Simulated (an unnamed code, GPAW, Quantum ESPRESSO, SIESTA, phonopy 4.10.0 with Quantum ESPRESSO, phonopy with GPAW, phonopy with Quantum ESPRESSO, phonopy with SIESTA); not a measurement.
## Tl3Re (Pm-3m): frozen phonons in the unit cell

Aim: the zone-centre modes of Tl3Re (Pm-3m) from the forces on displaced atoms, in more than one program.

Method: DFT PBE, scalar-relativistic, plane waves, JTH PAW pseudopotentials (first level), in Quantum ESPRESSO 7.5.

The structure was built from a prototype and need not be the compound's stable phase.

### Step 1. Set-up

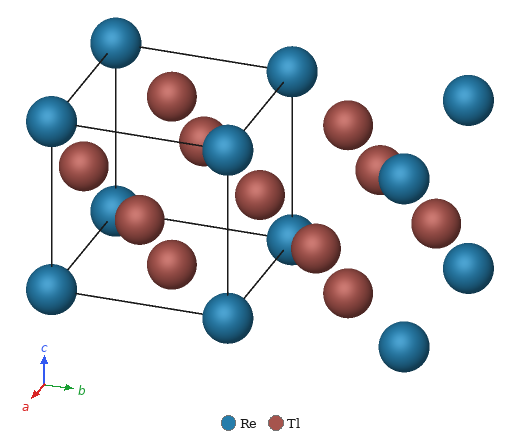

The starting structure, seen from a free direction (rhenium blue, thallium brown). 1×2×1 cells are drawn. Some periodic images of atoms are drawn too.

As a file:

```cif
data_structure
_symmetry_space_group_name_H-M 'Pm-3m'
_symmetry_Int_Tables_number 221
_cell_length_a 4.6062
_cell_length_b 4.6062
_cell_length_c 4.6062
_cell_angle_alpha 90.000
_cell_angle_beta 90.000
_cell_angle_gamma 90.000
_cell_volume 97.73
loop_
_atom_site_label
_atom_site_type_symbol
_atom_site_symmetry_multiplicity
_atom_site_Wyckoff_symbol
_atom_site_fract_x
_atom_site_fract_y
_atom_site_fract_z
_atom_site_occupancy
Re1 Re 1 a 0.00000 0.00000 0.00000 1
Tl1 Tl 3 c 0.00000 0.50000 0.50000 1
```

### Step 2. A first look

A cheap run with smearing and empty bands tells whether the crystal has a gap, which sets the smearing width and the k meshes later on.

This step: DFT PBE, scalar-relativistic, plane waves, PAW; PAW set soft_1 (unnamed code).

input.yaml reads:

```yaml
crystal:
  lattice:
    - [4.6061669, 0.0, 0.0]
    - [0.0, 4.6061669, 0.0]
    - [0.0, 0.0, 4.6061669]
  atoms:
    - { symbol: Re, position: [0.0, 0.0, 0.0] }
    - { symbol: Tl, position: [0.0, 0.5, 0.5] }
    - { symbol: Tl, position: [0.5, 0.0, 0.5] }
    - { symbol: Tl, position: [0.5, 0.5, 0.0] }
kpoints:
  mp_grid: { grid: [4, 4, 4] }
hamiltonian:
  xc: pbe
  pseudopotentials: { kind: paw, paw: { folder: soft_1 } }
scf:
  occupations: { method: gaussian, width: 0.1 }
output:
  forces: true
  stress: true
  eigenvalues: true
```

On the command line:

```
$ dft run input.yaml --threads 4 --pin off --max-ram 9216MiB --backend cpu --events-out ev --progress --plain --runs-dir out
```

Numbers of over 12 decimals in the logs are rounded to 6 here.

Output:

```text
Engine: dft, aarch64-unknown-linux-gnu
Pseudopotentials: kind: paw
Pseudopotential: Re, paw, valence charge 15, recommended cutoff 420 eV (normal), soft_1/Re.paw
Pseudopotential: Tl, paw, valence charge 13, recommended cutoff 420 eV (normal), soft_1/Tl.paw
Functional definition: PBE
  parameter kappa = 0.804
  parameter beta = 0.066725
  exchange = pbe_x(kappa = kappa, mu = beta*pi^2/3)
  correlation = pbe_c(beta = beta)
Crystal: 4 atoms, lattice volume = 97.728 Å³
Basis set: ecut = 420 eV, 1935 PW (Γ), exchange–correlation on 64×64×64 points (8 copies of the dense FFT grid, shifted against one another)
Bands: 33, of which v1, the nominal top of the filled ones, is band 27 counted from 1 (26 counted from 0)
Symmetry: 48 space group operations
Space group: Pm-3m (ITA 221), of the structure as read, at distance tolerance 4.6e-5 Å
k-points: 10 of 64
[...]
Σ components = -45203.515228   (vs F -45203.515228, Δ=0.00e0)
--- Forces (eV/Å), atoms counted from 1 ---
  atom   1  Re    -0.00000000     0.00000000     0.00000000
  atom   2  Tl     0.00000000    -0.00000000     0.00000000
  atom   3  Tl     0.00000000    -0.00000000     0.00000000
  atom   4  Tl     0.00000000     0.00000000     0.00000000
  max |Σ_I F_I| component: 4.59e-29 eV/Å
--- Stress (GPa, compression-positive) ---
       -3.345073      -0.000000       0.000000
        0.000000      -3.345073       0.000000
        0.000000       0.000000      -3.345073
  P = ⅓ Tr σ = -3.3451 GPa (-33.451 kbar)
--- Band table (eV; the first three rows and the last of 10) ---
  k-point 0: bands = [... 23 lower, 11.4903, 11.4903, 12.6694, 12.6694, 12.6694, 13.6174, 13.6174, 14.2521, ... 2 higher]
  k-point 1: bands = [... 23 lower, 11.2796, 11.9308, 12.5174, 12.6497, 13.3303, 13.3303, 13.8342, 16.6521, ... 2 higher]
  k-point 2: bands = [... 23 lower, 11.0901, 11.3323, 12.2525, 12.6302, 13.9033, 14.7786, 14.7786, 15.4159, ... 2 higher]
  k-point 9: bands = [... 23 lower, 10.5298, 10.5298, 10.5298, 12.5857, 12.9039, 12.9039, 13.7472, 13.7472, ... 2 higher]
[key lines of the parts left out:]
SCF converged after 7 iterations
Free energy (F): -45203.515228 eV
Fermi energy:    12.840617 eV
```

It took 0.54 s on 4 threads of Arm Neoverse V2, shared host; peak memory 0.37 GiB.

Worked out from the results:

| Item | Value |
| --- | --- |
| pressure | -3.345 GPa |
| volume per atom | 24.43 Å³ |
| gap on the k-mesh | 0 eV |

No gap opens on this mesh, so smearing is kept; the start stands at -3.3 GPa.

### Step 3. Relaxing the cell, Quantum ESPRESSO PBE

A level has its own equilibrium cell, which is sought here; levels that aren't relaxed below take the first one's cell. Plane waves with JTH PAW potentials: the basis doesn't move with the atoms and converges with the cutoff.

This step: DFT PBE, scalar-relativistic, plane waves, JTH PAW pseudopotentials (Quantum ESPRESSO 7.5).

relax.py reads:

```python
import os
import numpy as np
from ase.io import read, write
from ase.calculators.espresso import Espresso, EspressoProfile
from ase.constraints import FixSymmetry
from ase.optimize import BFGS
from ase.filters import FrechetCellFilter

def calculator(label):
    return Espresso(profile=EspressoProfile(command='mpirun -n 4 pw.x -nk 4', pseudo_dir=os.path.abspath('pseudo')), directory=label,
                    pseudopotentials={'Re': 'Re.upf', 'Tl': 'Tl.upf'}, kpts=(10, 10, 10),
                    input_data=dict(ecutwfc=54.0, ecutrho=270.0, occupations='smearing', smearing='fd', degauss=0.00735, conv_thr=1e-10,
                                    mixing_beta=0.7, electron_maxstep=200, tprnfor=True, tstress=True, disk_io='none'))

atoms = read('POSCAR')
atoms.set_constraint(FixSymmetry(atoms, symprec=1e-3))
atoms.calc = calculator('relax')
opt = BFGS(FrechetCellFilter(atoms), trajectory='relax.traj')
if not opt.run(fmax=0.002, steps=80):
    raise RuntimeError('relaxation not converged')
print('cell', atoms.cell.cellpar().round(4), 'volume per atom', round(atoms.get_volume() / len(atoms), 4))
```

POSCAR reads:

```
Re Tl
 1.0000000000000000
     4.6061668999999998    0.0000000000000000    0.0000000000000000
     0.0000000000000000    4.6061668999999998    0.0000000000000000
     0.0000000000000000    0.0000000000000000    4.6061668999999998
 Re  Tl 
   1   3
Direct
  0.0000000000000000  0.0000000000000000  0.0000000000000000
  0.0000000000000000  0.5000000000000000  0.5000000000000000
  0.5000000000000000  0.0000000000000000  0.5000000000000000
  0.5000000000000000  0.5000000000000000  0.0000000000000000
```

On the command line:

```
$ python relax.py
```

Output:

```text
[clock times left out]
Step          Energy          fmax
BFGS:    0   -44975.144666        0.527656
BFGS:    1   -44975.154279        0.485333
BFGS:    2   -44975.189707        0.080550
BFGS:    3   -44975.193879        0.009368
BFGS:    4   -44975.193636        0.000527
cell [ 4.5116  4.5116  4.5116 90.     90.     90.    ] volume per atom 22.9582
```

Hardware: 4 MPI ranks.

Step by step:

| step | energy less that of the first step (eV) | volume (Å³) |
| --- | --- | --- |
| 1 | 0.0000 | 97.73 |
| 2 | -0.0096 | 97.18 |
| 3 | -0.0450 | 91.08 |
| 4 | -0.0492 | 91.92 |
| 5 | -0.0490 | 91.83 |

| conventional cell, symmetrised | before | after | change |
| --- | --- | --- | --- |
| a (Å) | 4.606 | 4.512 | -2.1 % |
| b (Å) | 4.606 | 4.512 | -2.1 % |
| c (Å) | 4.606 | 4.512 | -2.1 % |
| volume (Å³/atom) | 24.43 | 22.96 | -6.0 % |

Final coordinates:

```
CELL_PARAMETERS angstrom
4.51162 0.00000 0.00000
0.00000 4.51162 0.00000
0.00000 0.00000 4.51162
ATOMIC_POSITIONS crystal
Re 0.00000 0.00000 0.00000
Tl 0.00000 0.50000 0.50000
Tl 0.50000 0.00000 0.50000
Tl 0.50000 0.50000 0.00000
```

Worked out from the results:

* volume per atom: 22.96 Å³

The cutoff is raised for this step, since the stress converges more slowly than the forces and a low one would shrink the cell.

### Step 4. Forces on displaced atoms, Quantum ESPRESSO PBE (own cell)

At the zone centre all cells move alike, so single atoms of the unit cell are moved, by 0.01 Å along the few directions that symmetry leaves unlike.

forces.py reads:

```python
import os
import numpy as np
from ase.io import read, write
from ase.calculators.espresso import Espresso, EspressoProfile
from glob import glob

def calculator(label):
    return Espresso(profile=EspressoProfile(command='mpirun -n 4 pw.x -nk 4', pseudo_dir=os.path.abspath('pseudo')), directory=label,
                    pseudopotentials={'Re': 'Re.upf', 'Tl': 'Tl.upf'}, kpts=(10, 10, 10),
                    input_data=dict(ecutwfc=40.0, ecutrho=200.0, occupations='smearing', smearing='fd', degauss=0.00735, conv_thr=1e-10,
                                    mixing_beta=0.7, electron_maxstep=200, tprnfor=True, tstress=False, disk_io='none'))

forces = []
for name in sorted(glob('POSCAR-*')):
    atoms = read(name, format='vasp')
    atoms.calc = calculator(name.replace('POSCAR', 'disp'))
    forces.append(atoms.get_forces())
    print(name, 'energy', round(atoms.get_potential_energy(), 6), 'eV  largest force', round(float(abs(forces[-1]).max()), 5), 'eV/A', flush=True)
np.save('forces.npy', np.array(forces))
```

POSCAR reads:

```
Re Tl
 1.0000000000000000
     4.5116221999999979    0.0000000000000000    0.0000000000000000
     0.0000000000000000    4.5116221999999979    0.0000000000000000
     0.0000000000000000    0.0000000000000000    4.5116221999999979
 Re  Tl 
   1   3
Direct
  0.0000000000000000  0.0000000000000000  0.0000000000000000
  0.0000000000000000  0.5000000000000000  0.5000000000000000
  0.5000000000000000  0.0000000000000000  0.5000000000000000
  0.5000000000000000  0.5000000000000000  0.0000000000000000
```

displace.py reads:

```python
import phonopy
from phonopy.interface.calculator import read_crystal_structure, write_supercells_with_displacements

cell, info = read_crystal_structure('POSCAR', interface_mode='vasp')
ph = phonopy.Phonopy(cell, supercell_matrix=[1, 1, 1], primitive_matrix='P')
ph.generate_displacements(distance=0.01)
write_supercells_with_displacements('vasp', ph.supercell, ph.supercells_with_displacements)
ph.save('phonopy_disp.yaml')
print(len(ph.supercells_with_displacements), 'displaced supercells of', len(ph.supercell), 'atoms')
```

On the command line:

```
$ python displace.py
$ python forces.py
```

Output:

```text
POSCAR-001 energy -44975.101787 eV  largest force 0.00584 eV/A
POSCAR-002 energy -44975.101586 eV  largest force 0.04277 eV/A
```

The largest force components lie between 0.0058 and 0.043 eV/Å. The forces are taken at 40 Ry, well under the cutoff of the relaxation, so they carry a larger basis error.

### Step 5. From forces to phonons, Quantum ESPRESSO PBE (own cell)

Forces over shifts give the constants, symmetry fills in the rest, and the drift of the forces is removed so that the acoustic modes vanish at Γ.

phonons.py reads:

```python
import numpy as np
import phonopy

ph = phonopy.load('phonopy_disp.yaml', produce_fc=False, is_nac=False)
f = np.load('forces.npy')
ph.forces = f - f.mean(axis=1, keepdims=True)
ph.produce_force_constants()
ph.symmetrize_force_constants()
ph.run_qpoints([[0, 0, 0]])
print('THz', np.round(ph.qpoints.frequencies[0], 3))
ph.set_irreps([0, 0, 0], degeneracy_tolerance=0.05)
ph.show_irreps()
```

On the command line:

```
$ python phonons.py
```

Output:

```text
THz [0.    0.    0.    0.755 0.755 0.755 1.508 1.508 1.508 3.434 3.434 3.434]

-------------------------------
  Irreducible representations
-------------------------------
q-point: [0. 0. 0.]
Point group: m-3m
Point group at q-point: m-3m

Original rotation matrices:

     1         2         3         4         5         6
 --------  --------  --------  --------  --------  --------
  1  0  0  -1  0  0   0 -1  0   0  1  0  -1  0  0   1  0  0
  0  1  0   0 -1  0   1  0  0  -1  0  0   0 -1  0   0  1  0
  0  0  1   0  0 -1   0  0  1   0  0 -1   0  0  1   0  0 -1

     7         8         9        10        11        12
 --------  --------  --------  --------  --------  --------
  0  1  0   0 -1  0   1  0  0  -1  0  0   0 -1  0   0  1  0
 -1  0  0   1  0  0   0 -1  0   0  1  0  -1  0  0   1  0  0
  0  0  1   0  0 -1   0  0 -1   0  0  1   0  0 -1   0  0  1

    13        14        15        16        17        18
 --------  --------  --------  --------  --------  --------
 -1  0  0   1  0  0   0  1  0   0 -1  0   0  0  1   0  0 -1
  0  1  0   0 -1  0   1  0  0  -1  0  0   1  0  0  -1  0  0
  0  0 -1   0  0  1   0  0 -1   0  0  1   0  1  0   0 -1  0

    19        20        21        22        23        24
 --------  --------  --------  --------  --------  --------
  0  0  1   0  0 -1   0  0  1   0  0 -1   0  0  1   0  0 -1
  0 -1  0   0  1  0  -1  0  0   1  0  0   0  1  0   0 -1  0
  1  0  0  -1  0  0   0 -1  0   0  1  0  -1  0  0   1  0  0

    25        26        27        28        29        30
 --------  --------  --------  --------  --------  --------
  0  0 -1   0  0  1   0  0 -1   0  0  1   0  0 -1   0  0  1
  1  0  0  -1  0  0   0 -1  0   0  1  0  -1  0  0   1  0  0
  0 -1  0   0  1  0  -1  0  0   1  0  0   0  1  0   0 -1  0

    31        32        33        34        35        36
 --------  --------  --------  --------  --------  --------
  0  0 -1   0  0  1   0  1  0   0 -1  0   1  0  0  -1  0  0
[...]
37        38        39        40        41        42
 --------  --------  --------  --------  --------  --------
[...]
43        44        45        46        47        48
 --------  --------  --------  --------  --------  --------
[...]
Transformation matrix:

 1.000  0.000  0.000
 0.000  1.000  0.000
 0.000  0.000  1.000

Rotation matrices after transformation matrix:

     E         i        C4        S4       C4^2       sgh
 --------  --------  --------  --------  --------  --------
[...]
C4        S4       C4^2       sgh       C2        sgd
 --------  --------  --------  --------  --------  --------
[...]
C4^2       sgh       C2        sgd       C3        S6
 --------  --------  --------  --------  --------  --------
[...]
C2        sgd       C3        S6        C4        S4
 --------  --------  --------  --------  --------  --------
[...]
C3        S6        C2        sgd       C3        S6
 --------  --------  --------  --------  --------  --------
[...]
C4        S4        C3        S6        C4        S4
 --------  --------  --------  --------  --------  --------
[...]
0  1  0   0 -1  0   0  0  1   0  0 -1   0  0  1   0  0 -1
  1  0  0  -1  0  0   1  0  0  -1  0  0   0 -1  0   0  1  0

    C3        S6        C2        sgd       C3        S6
 --------  --------  --------  --------  --------  --------
  0 -1  0   0  1  0  -1  0  0   1  0  0   0 -1  0   0  1  0
  0  0  1   0  0 -1   0  0  1   0  0 -1   0  0 -1   0  0  1
 -1  0  0   1  0  0   0  1  0   0 -1  0   1  0  0  -1  0  0

    C2        sgd       C3        S6        C4        S4
 --------  --------  --------  --------  --------  --------
 -1  0  0   1  0  0   0  1  0   0 -1  0   1  0  0  -1  0  0
  0  0 -1   0  0  1   0  0 -1   0  0  1   0  0 -1   0  0  1
  0 -1  0   0  1  0  -1  0  0   1  0  0   0  1  0   0 -1  0

Character table:

  1 (  -0.000): T1u
    ( 3,   0.0) ( 3, 180.0) ( 1,   0.0) ( 1, 180.0) ( 1, 180.0) ( 1,   0.0)
    ( 1,   0.0) ( 1, 180.0) ( 1, 180.0) ( 1,   0.0) ( 1, 180.0) ( 1,   0.0)
    ( 1, 180.0) ( 1,   0.0) ( 1, 180.0) ( 1,   0.0) ( 0,   0.0) ( 0,   0.0)
    ( 1, 180.0) ( 1,   0.0) ( 0,   0.0) ( 0,   0.0) ( 1,   0.0) ( 1, 180.0)
    ( 0,   0.0) ( 0,   0.0) ( 1, 180.0) ( 1,   0.0) ( 0,   0.0) ( 0,   0.0)
    ( 1,   0.0) ( 1, 180.0) ( 0,   0.0) ( 0,   0.0) ( 1,   0.0) ( 1, 180.0)
    ( 0,   0.0) ( 0,   0.0) ( 1, 180.0) ( 1,   0.0) ( 0,   0.0) ( 0,   0.0)
    ( 1, 180.0) ( 1,   0.0) ( 0,   0.0) ( 0,   0.0) ( 1,   0.0) ( 1, 180.0)

  4 (   0.755): T1u
    ( 3,   0.0) ( 3, 180.0) ( 1,   0.0) ( 1, 180.0) ( 1, 180.0) ( 1,   0.0)
    ( 1,   0.0) ( 1, 180.0) ( 1, 180.0) ( 1,   0.0) ( 1, 180.0) ( 1,   0.0)
    ( 1, 180.0) ( 1,   0.0) ( 1, 180.0) ( 1,   0.0) ( 0,   0.0) ( 0,   0.0)
    ( 1, 180.0) ( 1,   0.0) ( 0,   0.0) ( 0,   0.0) ( 1,   0.0) ( 1, 180.0)
    ( 0,   0.0) ( 0,   0.0) ( 1, 180.0) ( 1,   0.0) ( 0,   0.0) ( 0,   0.0)
    ( 1,   0.0) ( 1, 180.0) ( 0,   0.0) ( 0,   0.0) ( 1,   0.0) ( 1, 180.0)
    ( 0,   0.0) ( 0,   0.0) ( 1, 180.0) ( 1,   0.0) ( 0,   0.0) ( 0,   0.0)
    ( 1, 180.0) ( 1,   0.0) ( 0,   0.0) ( 0,   0.0) ( 1,   0.0) ( 1, 180.0)

  7 (   1.508): T2u
[...]
10 (   3.434): T1u
    ( 3,   0.0) ( 3, 180.0) ( 1,   0.0) ( 1, 180.0) ( 1, 180.0) ( 1,   0.0)
    ( 1,   0.0) ( 1, 180.0) ( 1, 180.0) ( 1,   0.0) ( 1, 180.0) ( 1,   0.0)
    ( 1, 180.0) ( 1,   0.0) ( 1, 180.0) ( 1,   0.0) ( 0,   0.0) ( 0,   0.0)
    ( 1, 180.0) ( 1,   0.0) ( 0,   0.0) ( 0,   0.0) ( 1,   0.0) ( 1, 180.0)
    ( 0,   0.0) ( 0,   0.0) ( 1, 180.0) ( 1,   0.0) ( 0,   0.0) ( 0,   0.0)
    ( 1,   0.0) ( 1, 180.0) ( 0,   0.0) ( 0,   0.0) ( 1,   0.0) ( 1, 180.0)
    ( 0,   0.0) ( 0,   0.0) ( 1, 180.0) ( 1,   0.0) ( 0,   0.0) ( 0,   0.0)
    ( 1, 180.0) ( 1,   0.0) ( 0,   0.0) ( 0,   0.0) ( 1,   0.0) ( 1, 180.0)
```

Worked out from the results:

| Property | Result |
| --- | --- |
| highest optical zone-centre mode (no LO-TO term) | 114.5 cm⁻¹ |
| lowest optical zone-centre mode | 25.17 cm⁻¹ |

No LO-TO term; unit eigenvectors of the mass-weighted matrix. The modes at Γ (shares of kinetic energy by element, %):

| mode | frequency (cm⁻¹) | symmetry | Re % | Tl % |
| --- | --- | --- | --- | --- |
| 1 | 0.0 | T1u | 23 | 77 |
| 2 | 0.0 | T1u | 23 | 77 |
| 3 | 0.0 | T1u | 23 | 77 |
| 4 | 25.2 | T1u | 76 | 24 |
| 5 | 25.2 | T1u | 76 | 24 |
| 6 | 25.2 | T1u | 76 | 24 |
| 7 | 50.3 | T2u | 0 | 100 |
| 8 | 50.3 | T2u | 0 | 100 |
| 9 | 50.3 | T2u | 0 | 100 |
| 10 | 114.5 | T1u | 1 | 99 |
| 11 | 114.5 | T1u | 1 | 99 |
| 12 | 114.5 | T1u | 1 | 99 |

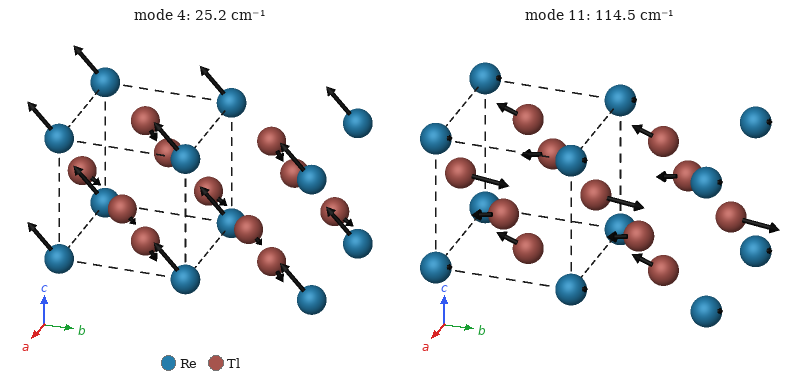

Displacement patterns of modes 4 and 11 at Γ; arrows are exaggerated. 1×2×1 cells are drawn. Some periodic images of atoms are drawn too.

The lowest optical mode at Γ lies at 25 cm⁻¹.

### Step 6. The level's own cell, GPAW PBE

A level has its own equilibrium cell, which is sought here; levels that aren't relaxed below take the first one's cell. Plane waves don't move with the atoms and converge with the cutoff; the PAW setups add fixed atomic parts.

This step: DFT PBE, scalar-relativistic, plane waves, GPAW PAW setups (GPAW 26.7.0).

relax.py reads:

```python
import os
import numpy as np
from ase.io import read, write
from gpaw import GPAW, PW, FermiDirac
from ase.constraints import FixSymmetry
from ase.optimize import BFGS
from ase.filters import FrechetCellFilter

def calculator(label):
    return GPAW(mode=PW(650), xc='PBE', kpts={'size': (10, 10, 10), 'gamma': True}, occupations=FermiDirac(0.1),
                convergence={'forces': 1e-4, 'density': 1e-7}, maxiter=200, txt=label + '.txt')

atoms = read('POSCAR')
atoms.set_constraint(FixSymmetry(atoms, symprec=1e-3))
atoms.calc = calculator('relax')
opt = BFGS(FrechetCellFilter(atoms), trajectory='relax.traj')
if not opt.run(fmax=0.002, steps=80):
    raise RuntimeError('relaxation not converged')
print('cell', atoms.cell.cellpar().round(4), 'volume per atom', round(atoms.get_volume() / len(atoms), 4))
```

POSCAR is that of step 4.

On the command line:

```
$ mpirun -n 4 gpaw python relax.py
```

Output:

```text
[clock times left out]
Step          Energy          fmax
BFGS:    0      -14.553242        0.027602
BFGS:    1      -14.553272        0.024806
BFGS:    2      -14.553396        0.000130
cell [ 4.5072  4.5072  4.5072 90.     90.     90.    ] volume per atom 22.8913
cell [ 4.5072  4.5072  4.5072 90.     90.     90.    ] volume per atom 22.8913
cell [ 4.5072  4.5072  4.5072 90.     90.     90.    ] volume per atom 22.8913
cell [ 4.5072  4.5072  4.5072 90.     90.     90.    ] volume per atom 22.8913
```

Little changed from the start: no atom moved by 0.005 Å and no cell edge by 0.1 %.

Numbers from this step:

```
volume per atom : 22.89 Å³
```

Its volume is 0.3 % below that of the first level. The cutoff is raised for this step, since the stress converges more slowly than the forces and a low one would shrink the cell.

### Step 7. Forces on displaced atoms, GPAW PBE (own cell)

forces.py reads:

```python
import os
import numpy as np
from ase.io import read, write
from gpaw import GPAW, PW, FermiDirac
from glob import glob
from ase.parallel import parprint, world

def calculator(label):
    return GPAW(mode=PW(600), xc='PBE', kpts={'size': (10, 10, 10), 'gamma': True}, occupations=FermiDirac(0.1),
                convergence={'forces': 1e-4, 'density': 1e-7}, maxiter=200, txt=label + '.txt')

forces = []
for name in sorted(glob('POSCAR-*')):
    atoms = read(name, format='vasp')
    atoms.calc = calculator(name.replace('POSCAR', 'disp'))
    forces.append(atoms.get_forces())
    parprint(name, 'energy', round(atoms.get_potential_energy(), 6), 'eV  largest force', round(float(abs(forces[-1]).max()), 5), 'eV/A', flush=True)
if world.rank == 0:
    np.save('forces.npy', np.array(forces))
```

POSCAR reads:

```
Re Tl
 1.0000000000000000
     4.5072340000000022    0.0000000000000000    0.0000000000000000
     0.0000000000000000    4.5072340000000022    0.0000000000000000
     0.0000000000000000    0.0000000000000000    4.5072340000000022
 Re  Tl 
   1   3
Direct
  0.0000000000000000  0.0000000000000000  0.0000000000000000
  0.0000000000000000  0.5000000000000000  0.5000000000000000
  0.5000000000000000  0.0000000000000000  0.5000000000000000
  0.5000000000000000  0.5000000000000000  0.0000000000000000
```

displace.py is that of step 4.

On the command line:

```
$ python displace.py
$ mpirun -n 4 gpaw python forces.py
```

Output:

```text
POSCAR-001 energy -14.469789 eV  largest force 0.00611 eV/A
POSCAR-002 energy -14.469583 eV  largest force 0.04196 eV/A
```

Numbers from this step:

```
net force left over, by displaced cell : 6.00e-5, 3.00e-5 eV/Å
```

The largest force components lie between 0.0061 and 0.042 eV/Å.

(Part 1 of 2 ends here.)

[Host names and launcher messages were left out of these logs when they were recorded.]

[Logs are printed without paths, hosts, clocks, repeated set-up lines and the standing remarks that a program may print on its own settings, such as how far it seeks lower states.]

[Hosts, paths, dates, database ids (printed as entryN), source tags and the programs' standing remarks are cut or masked in the printed files.]
